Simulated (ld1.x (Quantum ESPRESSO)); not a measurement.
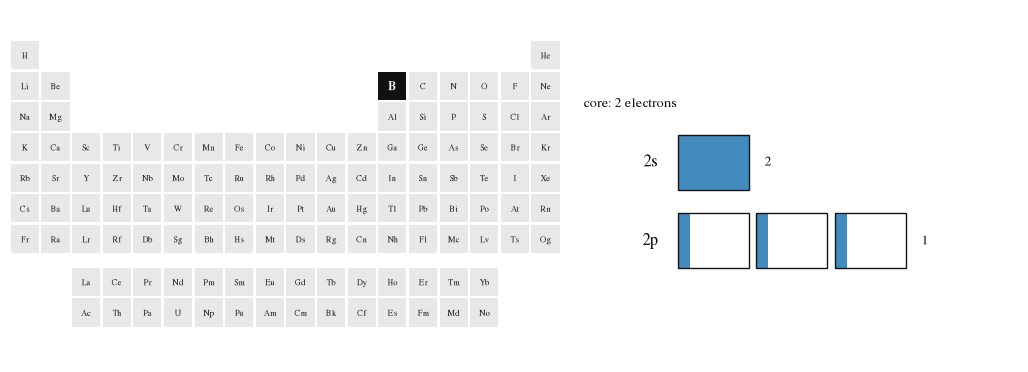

Fig. 1: Left, the place of boron in the periodic table; right, the valence shells of the reference configuration: a box for each of the 2l + 1 orbitals, shaded by the share of the shell that is filled, with the electron count at the right.

# B: pseudopotential generation (part 1 of 2)

System: boron (B, Z = 5), core [He], reference valence 2s2 2p1, valence charge 3.
Method: RRKJ potential, LDA (PZ), scalar-relativistic, made with ld1.x (Quantum ESPRESSO) 7.5.

**Input**
```
 &input
   title='B', zed=5., rel=1, dft='PZ', iswitch=3,
   config='[He] 2s2 2p1',
   nld=2, rlderiv=2.85, eminld=-3.0, emaxld=5.0, deld=0.02
 /
 &inputp
   pseudotype=2, tm=.false., lloc=-2, rcloc=2.15,
   nlcc=.true., new_core_ps=.true., rcore=1.40,
   file_pseudopw='B.UPF', file_wfcaegen='ae.wfc', file_wfcncgen='nc.wfc', file_beta='beta', file_chi='chi'
 /
2
2S  1  0   2.00   0.00  1.45  1.45  0.0
2P  2  1   1.00   0.00  2.60  2.60  0.0
 &test
   configts(1)='2s2 2p1'
 /
```

**Input of the test run**
```
 &input
   title='B', zed=5., rel=1, dft='PZ', iswitch=2,
   config='[He] 2s2 2p1'
 /
 &test
   file_pseudo='B.UPF', nconf=10,
   configts(1)='2s2 2p1',
   configts(2)='2s2 2p0',
   configts(3)='2s1 2p0',
   configts(4)='2s2 2p0.5',
   configts(5)='2s1 2p2',
   configts(6)='2s2 2p1.3',
   configts(7)='2s1 2p1',
   configts(8)='2s0 2p3',
   configts(9)='2s2 2p1', lsdts(9)=1,
   configts(10)='2s1 2p0', lsdts(10)=1
 /
```

Command:
```bash
ld1.x < B.in > B.out
```

**Output**
```
     Program LD1 v.7.5
     --------------------------- All-electron run ----------------------------

     B
     scalar relativistic calculation

     atomic number is  5.00
     dft =PZ   lsd =0 sic =0 latt =0  beta=0.20 tr2=1.0E-14
     Exchange-correlation= PZ
                           (   1   1   0   0   0   0   0)
     mesh =1059 r(mesh) = 101.04461 a.u. xmin = -7.00 dx = 0.01250
     1 Ry =  13.60569312 eV, c = 137.03599908

     n l     nl                  e(Ry)          e(Ha)          e(eV)
     1 0     1S 1( 2.00)       -13.1316        -6.5658      -178.6638
     2 0     2S 1( 2.00)        -0.6901        -0.3451        -9.3898
     2 1     2P 1( 1.00)        -0.2734        -0.1367        -3.7204

     final scf error:  2.8E-15 reached in  32 iterations

     Etot =     -48.701118 Ry,     -24.350559 Ha,    -662.612468 eV

     Ekin =      48.362292 Ry,      24.181146 Ha,     658.002502 eV
     Encl =    -113.027233 Ry,     -56.513616 Ha,   -1537.813844 eV
     Eh   =      23.011419 Ry,      11.505709 Ha,     313.086301 eV
     Exc  =      -7.047596 Ry,      -3.523798 Ha,     -95.887428 eV

     normalization and overlap integrals

     s(1S/1S) =  1.000000  <r> =   0.3322  <r2> =    0.1500  r(max) =   0.2129
     s(2S/2S) =  1.000000  <r> =   1.9653  <r2> =    4.6702  r(max) =   1.5152
     s(2P/2P) =  1.000000  <r> =   2.2891  <r2> =    6.8012  r(max) =   1.5536

     ------------------------ End of All-electron run ------------------------

     --------------------- Generating NC pseudopotential ---------------------

      Generating local potential from pseudized AE potential:
      Matching radius rcloc =   2.1500
      Enforcing V''(0)=0 (lloc=-2)

      Local pseudo, rcloc= 2.150 Estimated cut-off energy=     6.60 Ry

      Computing core charge for nlcc:

       r > 1.41 : true rho core
      Core charge pseudized with two Bessel functions
      Integrated core pseudo-charge :   0.07

      Wfc   2S  rcut= 1.441  Estimated cut-off energy=       59.14 Ry
      This function has    0 nodes for 0 < r <    1.441

      Wfc   2P  rcut= 2.626  Estimated cut-off energy=       25.66 Ry
      This function has    0 nodes for 0 < r <    2.626

     ------------------- End of pseudopotential generation -------------------

     --------------------------- All-electron run ----------------------------

     B
     scalar relativistic calculation

     atomic number is  5.00
     dft =PZ   lsd =0 sic =0 latt =0  beta=0.20 tr2=1.0E-14
     Exchange-correlation= PZ
                           (   1   1   0   0   0   0   0)
     mesh =1059 r(mesh) = 101.04461 a.u. xmin = -7.00 dx = 0.01250
     1 Ry =  13.60569312 eV, c = 137.03599908

     n l     nl                  e(Ry)          e(Ha)          e(eV)
     1 0     1S 1( 2.00)       -13.1316        -6.5658      -178.6638
     2 0     2S 1( 2.00)        -0.6901        -0.3451        -9.3898
     2 1     2P 1( 1.00)        -0.2734        -0.1367        -3.7204

     final scf error:  2.8E-15 reached in  32 iterations

     Etot =     -48.701118 Ry,     -24.350559 Ha,    -662.612468 eV

     Ekin =      48.362292 Ry,      24.181146 Ha,     658.002502 eV
     Encl =    -113.027233 Ry,     -56.513616 Ha,   -1537.813844 eV
     Eh   =      23.011419 Ry,      11.505709 Ha,     313.086301 eV
     Exc  =      -7.047596 Ry,      -3.523798 Ha,     -95.887428 eV

     normalization and overlap integrals

     s(1S/1S) =  1.000000  <r> =   0.3322  <r2> =    0.1500  r(max) =   0.2129
     s(2S/2S) =  1.000000  <r> =   1.9653  <r2> =    4.6702  r(max) =   1.5152
     s(2P/2P) =  1.000000  <r> =   2.2891  <r2> =    6.8012  r(max) =   1.5536

     ------------------------ End of All-electron run ------------------------

     Computing logarithmic derivative in   2.84861
     Computing logarithmic derivative in   2.84861
     Computing the partial wave expansion
     R is outside the sphere for l=    0 j= 0.00
     R is outside the sphere for l=    1 j= 0.00

     ---------------------- Testing the pseudopotential ----------------------

     B
     scalar relativistic calculation

     atomic number is  5.00   valence charge is  3.00
     dft =PZ   lsd =0 sic =0 latt =0  beta=0.20 tr2=1.0E-14
     mesh =1059 r(mesh) = 101.04461 xmin = -7.00 dx = 0.01250

     n l     nl             e AE (Ry)        e PS (Ry)    De AE-PS (Ry)
     1 0     2S   1( 2.00)       -0.69014       -0.69014        0.00000
     2 1     2P   1( 1.00)       -0.27344       -0.27344        0.00000

     eps = 3.7E-15  iter =  3

     Etot =     -48.701118 Ry,     -24.350559 Ha,    -662.612468 eV
     Etotps =    -5.187770 Ry,      -2.593885 Ha,     -70.583201 eV

     Ekin =       2.472096 Ry,       1.236048 Ha,      33.634579 eV
     Encl =      -9.266791 Ry,      -4.633395 Ha,    -126.081109 eV
     Ehrt =       3.957132 Ry,       1.978566 Ha,      53.839529 eV
     Ecxc =      -1.621065 Ry,      -0.810533 Ha,     -22.055717 eV
     (Ecc =      -0.031506 Ry,      -0.015753 Ha,      -0.428666 eV)
     Epseu=      -0.729142 Ry,      -0.364571 Ha,      -9.920483 eV

     ---------------------- End of pseudopotential test ----------------------
```

**Output of the test run (extracts)**
```
     ---------------------- Testing the pseudopotential ----------------------

     B
     scalar relativistic calculation

     atomic number is  5.00   valence charge is  3.00
     dft =PZ   lsd =0 sic =0 latt =0  beta=0.20 tr2=1.0E-14
     mesh =1059 r(mesh) = 101.04461 xmin = -7.00 dx = 0.01250

     n l     nl             e AE (Ry)        e PS (Ry)    De AE-PS (Ry)
     1 0     2S   1( 2.00)       -0.69014       -0.69014        0.00000
     2 1     2P   1( 1.00)       -0.27344       -0.27344        0.00000

     eps = 8.1E-15  iter =  9

     Etot =     -48.701118 Ry,     -24.350559 Ha,    -662.612468 eV
     Etotps =    -5.187769 Ry,      -2.593885 Ha,     -70.583199 eV

     Ekin =       2.472096 Ry,       1.236048 Ha,      33.634579 eV
     Encl =      -9.266791 Ry,      -4.633395 Ha,    -126.081113 eV
     Ehrt =       3.957133 Ry,       1.978566 Ha,      53.839531 eV
     Ecxc =      -1.621065 Ry,      -0.810533 Ha,     -22.055717 eV
     (Ecc =      -0.031506 Ry,      -0.015753 Ha,      -0.428666 eV)
     Epseu=      -0.729142 Ry,      -0.364571 Ha,      -9.920478 eV

     ---------------------- End of pseudopotential test ----------------------

     ---------------------- Testing the pseudopotential ----------------------

     B
     scalar relativistic calculation

     atomic number is  5.00   valence charge is  3.00
     dft =PZ   lsd =0 sic =0 latt =0  beta=0.20 tr2=1.0E-14
     mesh =1059 r(mesh) = 101.04461 xmin = -7.00 dx = 0.01250

     n l     nl             e AE (Ry)        e PS (Ry)    De AE-PS (Ry)
     1 0     2S   1( 2.00)       -1.42714       -1.52925        0.10211  !
     2 1     2P   1( 0.00)       -0.98934       -0.98934        0.00000

     eps = 4.4E-21  iter =  4

     Etot =     -48.089125 Ry,     -24.044563 Ha,    -654.285884 eV
     Etotps =    -3.090007 Ry,      -1.545004 Ha,     -42.041693 eV
     dEtot_ae =       0.611993 Ry
     dEtot_ps =       2.097762 Ry,   Delta E=      -1.485769 Ry

     Ekin =      -3.058501 Ry,      -1.529251 Ha,     -41.613027 eV
     Encl =       0.000000 Ry,       0.000000 Ha,       0.000000 eV
     Ehrt =       0.000000 Ry,       0.000000 Ha,       0.000000 eV
     Ecxc =      -0.031506 Ry,      -0.015753 Ha,      -0.428666 eV
     (Ecc =      -0.031506 Ry,      -0.015753 Ha,      -0.428666 eV)

     ---------------------- End of pseudopotential test ----------------------

     ---------------------- Testing the pseudopotential ----------------------

     B
     scalar relativistic calculation

     atomic number is  5.00   valence charge is  3.00
     dft =PZ   lsd =0 sic =0 latt =0  beta=0.20 tr2=1.0E-14
     mesh =1059 r(mesh) = 101.04461 xmin = -7.00 dx = 0.01250

     n l     nl             e AE (Ry)        e PS (Ry)    De AE-PS (Ry)
     1 0     2S   1( 1.00)       -2.30349       -2.60325        0.29977  !
     2 1     2P   1( 0.00)       -1.87553       -2.43819        0.56266  !

     eps = 1.7E-22  iter =  9

     Etot =     -46.229265 Ry,     -23.114633 Ha,    -628.981198 eV
     Etotps =    -2.634761 Ry,      -1.317380 Ha,     -35.847744 eV
     dEtot_ae =       2.471853 Ry
     dEtot_ps =       2.553009 Ry,   Delta E=      -0.081156 Ry

     Ekin =      -2.603254 Ry,      -1.301627 Ha,     -35.419078 eV
     Encl =       0.000000 Ry,       0.000000 Ha,       0.000000 eV
     Ehrt =       0.000000 Ry,       0.000000 Ha,       0.000000 eV
     Ecxc =      -0.031506 Ry,      -0.015753 Ha,      -0.428666 eV
     (Ecc =      -0.031506 Ry,      -0.015753 Ha,      -0.428666 eV)

     ---------------------- End of pseudopotential test ----------------------

     ---------------------- Testing the pseudopotential ----------------------

     B
     scalar relativistic calculation

     atomic number is  5.00   valence charge is  3.00
     dft =PZ   lsd =0 sic =0 latt =0  beta=0.20 tr2=1.0E-14
     mesh =1059 r(mesh) = 101.04461 xmin = -7.00 dx = 0.01250

     n l     nl             e AE (Ry)        e PS (Ry)    De AE-PS (Ry)
     1 0     2S   1( 2.00)       -1.03331       -1.09122        0.05791  !
     2 1     2P   1( 0.50)       -0.60236       -0.61820        0.01585  !

     eps = 7.0E-31  iter = 24

     Etot =     -48.484819 Ry,     -24.242409 Ha,    -659.669567 eV
     Etotps =    -2.523041 Ry,      -1.261520 Ha,     -34.327721 eV
     dEtot_ae =       0.216299 Ry
     dEtot_ps =       2.664728 Ry,   Delta E=      -2.448429 Ry

     Ekin =      -2.491535 Ry,      -1.245767 Ha,     -33.899055 eV
     Encl =       0.000000 Ry,       0.000000 Ha,       0.000000 eV
     Ehrt =       0.000000 Ry,       0.000000 Ha,       0.000000 eV
     Ecxc =      -0.031506 Ry,      -0.015753 Ha,      -0.428666 eV
     (Ecc =      -0.031506 Ry,      -0.015753 Ha,      -0.428666 eV)

     ---------------------- End of pseudopotential test ----------------------

     ---------------------- Testing the pseudopotential ----------------------

     B
     scalar relativistic calculation

     atomic number is  5.00   valence charge is  3.00
     dft =PZ   lsd =0 sic =0 latt =0  beta=0.20 tr2=1.0E-14
     mesh =1059 r(mesh) = 101.04461 xmin = -7.00 dx = 0.01250

     n l     nl             e AE (Ry)        e PS (Ry)    De AE-PS (Ry)
     1 0     2S   1( 1.00)       -0.72416       -0.72839        0.00423
     2 1     2P   1( 2.00)       -0.30511       -0.30837        0.00326

     eps = 7.9E-15  iter = 13

     Etot =     -48.283209 Ry,     -24.141604 Ha,    -656.926520 eV
     Etotps =    -4.769253 Ry,      -2.384626 Ha,     -64.888989 eV
     dEtot_ae =       0.417910 Ry
     dEtot_ps =       0.418517 Ry,   Delta E=      -0.000607 Ry

     Ekin =       3.305709 Ry,       1.652854 Ha,      44.976459 eV
     Encl =      -9.092365 Ry,      -4.546183 Ha,    -123.707929 eV
     Ehrt =       3.834176 Ry,       1.917088 Ha,      52.166621 eV
     Ecxc =      -1.575599 Ry,      -0.787800 Ha,     -21.437120 eV
     (Ecc =      -0.031506 Ry,      -0.015753 Ha,      -0.428666 eV)
     Epseu=      -1.241173 Ry,      -0.620587 Ha,     -16.887019 eV

     ---------------------- End of pseudopotential test ----------------------

     ---------------------- Testing the pseudopotential ----------------------

     B
     scalar relativistic calculation

     atomic number is  5.00   valence charge is  3.00
     dft =PZ   lsd =0 sic =0 latt =0  beta=0.20 tr2=1.0E-14
     mesh =1059 r(mesh) = 101.04461 xmin = -7.00 dx = 0.01250

     n l     nl             e AE (Ry)        e PS (Ry)    De AE-PS (Ry)
     1 0     2S   1( 2.00)       -0.51533       -0.51129       -0.00404
     2 1     2P   1( 1.30)       -0.10988       -0.10766       -0.00222

     eps = 1.5E-15  iter = 19

     Etot =     -48.757886 Ry,     -24.378943 Ha,    -663.384841 eV
     Etotps =    -5.244117 Ry,      -2.622058 Ha,     -71.349843 eV
     dEtot_ae =      -0.056768 Ry
     dEtot_ps =      -0.056347 Ry,   Delta E=      -0.000421 Ry

     Ekin =       2.530966 Ry,       1.265483 Ha,      34.435543 eV
     Encl =      -9.878944 Ry,      -4.939472 Ha,    -134.409875 eV
     Ehrt =       4.538837 Ry,       2.269418 Ha,      61.754022 eV
     Ecxc =      -1.740895 Ry,      -0.870447 Ha,     -23.686078 eV
     (Ecc =      -0.031506 Ry,      -0.015753 Ha,      -0.428666 eV)
     Epseu=      -0.694081 Ry,      -0.347041 Ha,      -9.443455 eV

     ---------------------- End of pseudopotential test ----------------------
```

(Continued in part 2.) Outcome of the run: generated, with a ghost state.

The run behind this needed 0.92 s (wall time) on one thread (processor not recorded).
